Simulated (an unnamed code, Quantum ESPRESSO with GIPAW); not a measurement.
# ¹⁷O NMR of Ca₂Al₂Si₆N₄O₁₁ glass, atom by atom

Silicon aluminium oxynitride glass of composition Ca₂Al₂Si₆N₄O₁₁, as a cell of 25 atoms that classical molecular dynamics quenched from the melt and PBE relaxed. Each point is one O atom, with its shielding from a GIPAW calculation (PBE, Quantum ESPRESSO) and its coupling from the field gradient by the unnamed code.

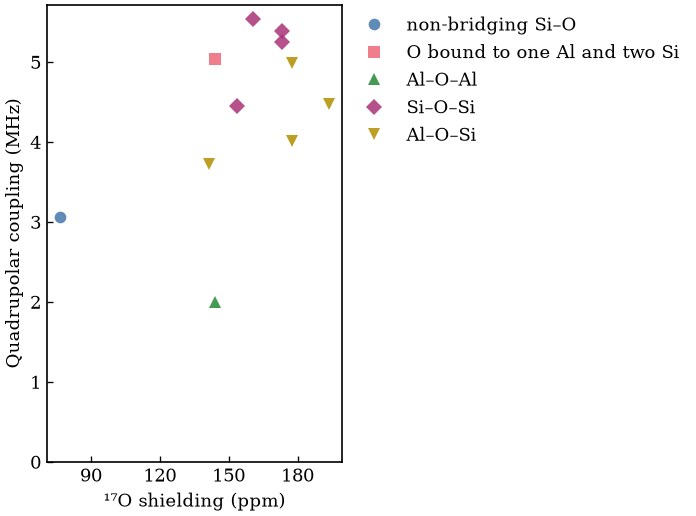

Oxygens in Si–O–Si bridges average 165.1 ppm and oxygens in Al–O–Si bridges 172.5 ppm. They overlap on this axis, so a line's position alone doesn't always tell them apart. Computed so, ¹⁷O couplings come out about 10 to 20 % above those measured in silica. Real glasses cool far more slowly; the model shows how kinds of atom differ, and its counts of them shouldn't be taken over.

Wall times in the study that this comes from, which may hold more runs than are used here (PBE, Ca2Al2Si6N4O11, 25 atoms, k-mesh 2×2×2), on shared hosts:

| program | run | cutoff | hardware | wall time |
| --- | --- | --- | --- | --- |
| unnamed code | cell relaxation | 420 eV | 4 threads of Arm Neoverse V2 | 31 s |
| unnamed code | SCF and fields at the nuclei | 420 eV | 4 threads of Arm Neoverse V2 | 6.6 s |

Each time is that of one step. Some steps read the files of earlier runs, which need not all be listed here.

[This study's Quantum ESPRESSO runs used a patched development version (8.0dev).]
